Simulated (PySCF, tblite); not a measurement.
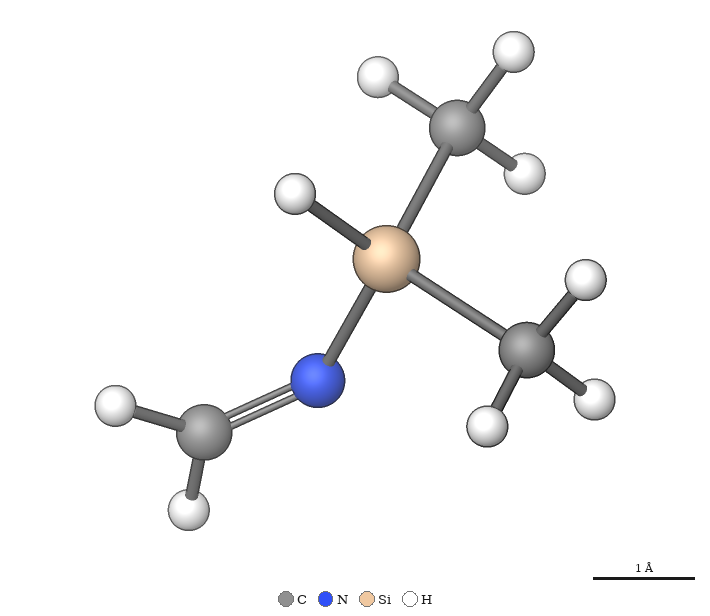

Multiple sticks mark multiple bonds (one Kekulé form).

The geometry was computed by an optimisation with GFN2-xTB. A GFN2-xTB frequency run at this geometry shows a minimum.

Description:

It has 14 atoms: 3 carbon, 9 hydrogen, 1 nitrogen and 1 silicon (C3H9NSi). Its SMILES string is `C=N[SiH](C)C`. It has no ring. Among its groups: imine, Si–H bond, Si–N bond. Coordination: 1 C trigonal planar; 1 N bent; 1 Si tetrahedral; 2 C tetrahedral.

The parts below concern this one geometry. Atoms keep their numbers from picture to picture.

**Geometry**

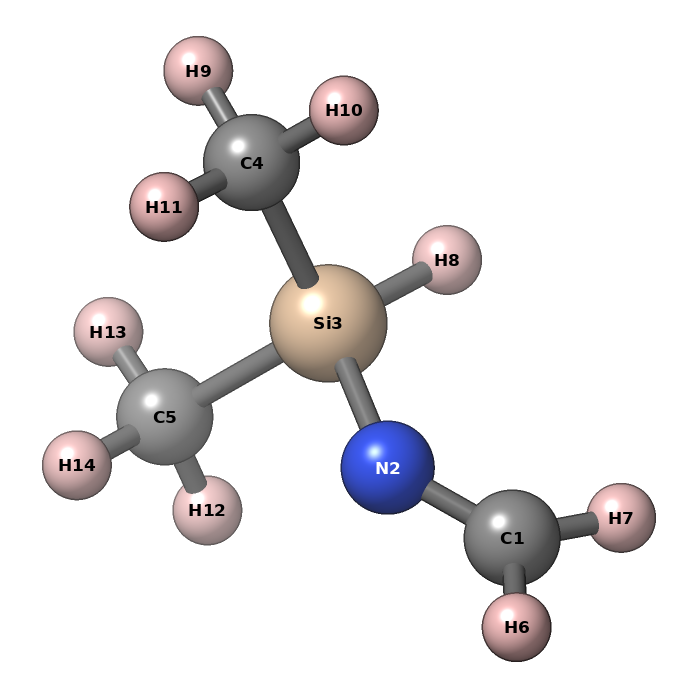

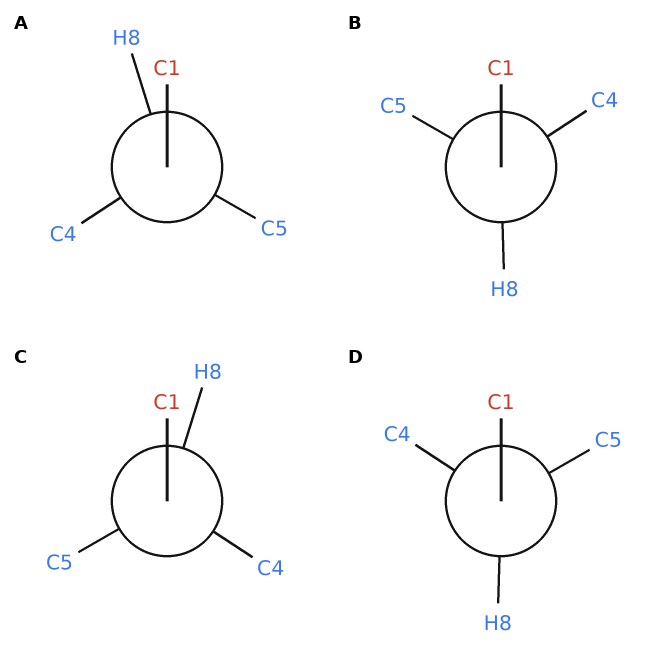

Depth is shown by fading: the farther an atom, the more it takes the colour of the background. Bonds that would overlap in a projection are set slightly apart. A GFN2-xTB frequency run at this geometry shows a minimum.

> Which Newman projection shows the view along N2–Si3, with N2 in front?

A. The torsion angle C1–N2–Si3–C4 is −123°, anticlinal.

**NMR shielding**

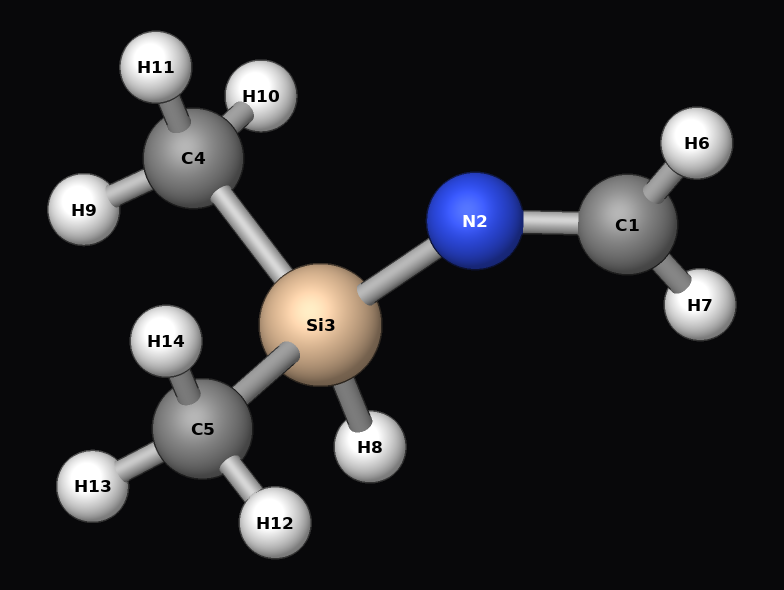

A GFN2-xTB frequency run at this geometry shows a minimum. Level of theory: GIAO PBE0/pcSseg-1 NMR shielding, non-relativistic, gas phase (PySCF 2.14.0). Principal shieldings σ11 ≤ σ22 ≤ σ33, span Ω = σ33 − σ11, skew κ = 3(σiso − σ22)/Ω.

Give the shielding tensors of the N atoms.

| atom | σ11 | σ22 | σ33 | σiso | Ω | κ |
| --- | --- | --- | --- | --- | --- | --- |
| N2 | −578.4 | −199.5 | 272.6 | −168.4 | 851.0 | 0.11 |

Shieldings and span in ppm.

**Dipole moment**

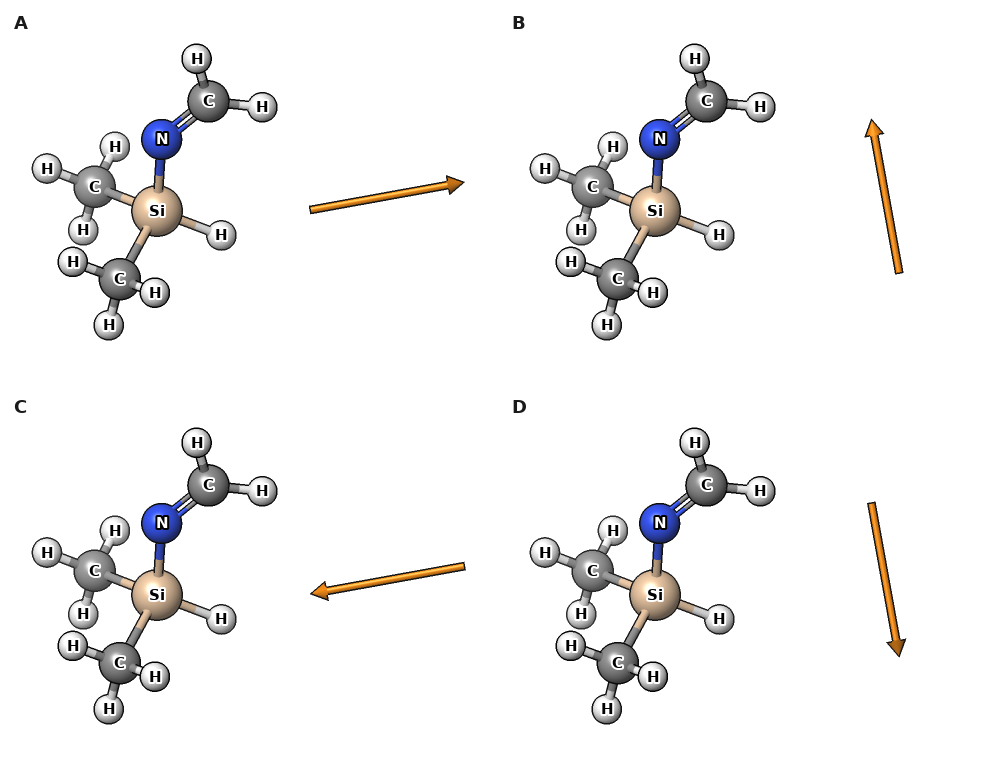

The same molecule four times, each with an arrow. A GFN2-xTB frequency run at this geometry shows a minimum. Method: PBE0/pcSseg-1, gas phase (PySCF 2.14.0).

> Which arrow points along the dipole moment, from the negative to the positive end?

A. The dipole moment is 0.92 D.

**Bond orders**

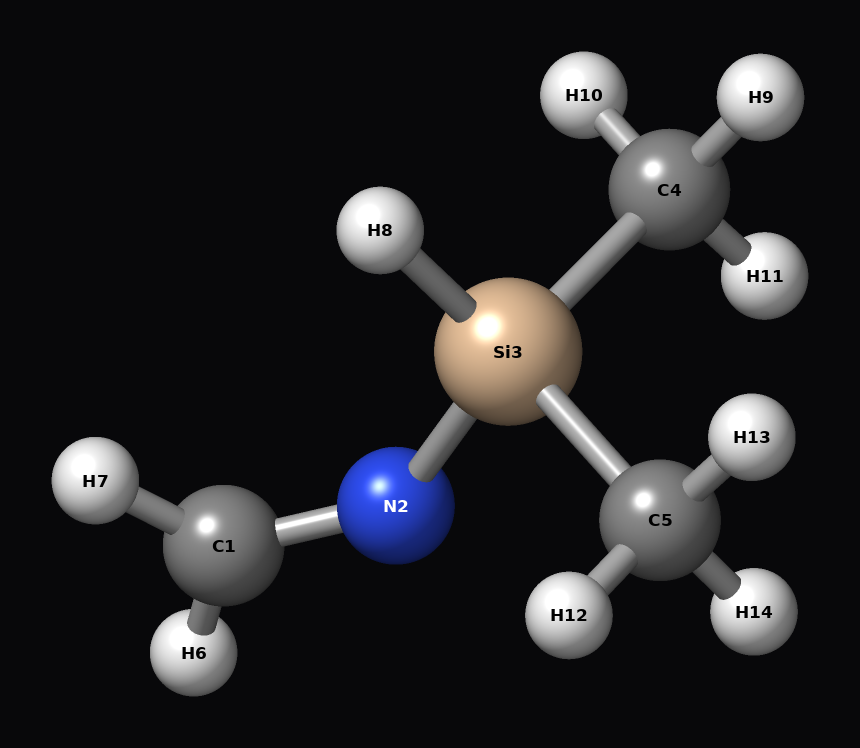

Every bond is drawn as one stick. A GFN2-xTB frequency run at this geometry shows a minimum. Method: PBE0/pcSseg-1 (PySCF 2.14.0).

> Which bond has the highest Mayer bond order?

C1–N2, 1.97, at a length of 1.246 Å.

List the Mayer bond orders of C1–N2, C1–H6, C1–H7, N2–Si3, Si3–C4, Si3–C5, Si3–H8, C4–H9, C4–H10, C4–H11, C5–H12, C5–H13, C5–H14. Atoms whose distances differ by more than 0.02 Å in this geometry are listed apart.

```csv
bond,Mayer order,length (Å)
C1–N2,1.97,1.246
C1–H6,0.94,1.088
C1–H7,0.93,1.095
N2–Si3,0.96,1.728
Si3–C4,0.95,1.898
Si3–C5,0.95,1.898
Si3–H8,0.89,1.476
C4–H9,0.96,1.085
C4–H10,0.96,1.086
C4–H11,0.96,1.085
C5–H12,0.96,1.085
C5–H13,0.96,1.085
C5–H14,0.96,1.085
```

The geometry is semi-empirical. Around Si such bond lengths and angles can be off by a tenth of an ångström or more and by several degrees, and values that hang on the shape move with them.

Wall-clock with 14 atoms in the input: PBE0/pcSseg-1 NMR shielding in PySCF, 19 s, on one thread of Arm Neoverse V1. The hosts were shared with other jobs, which can slow a run.
